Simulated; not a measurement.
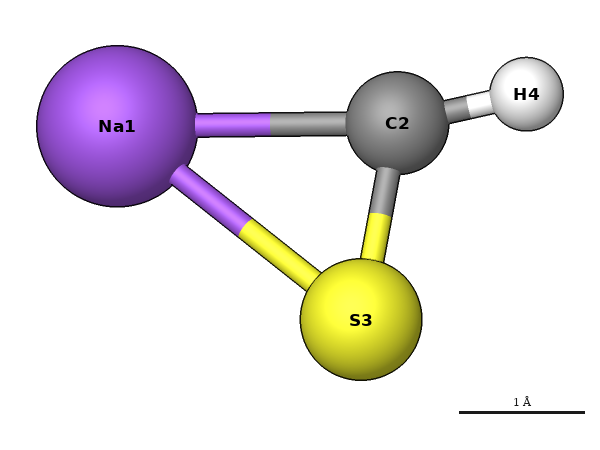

The picture comes from a calculation with the program.

Atoms carry their numbers in the input. Geometry: moved along internal coordinates away from the minimum.

Give the bond lengths.

```tsv
bond	length (Å)
Na1–C2	2.269
Na1–S3	2.610
C2–S3	1.660
C2–H4	1.063
```

The run behind this (4 atoms in its input) needed 1.3 s (wall time) on 2 threads (processor not recorded). The program was a development build.
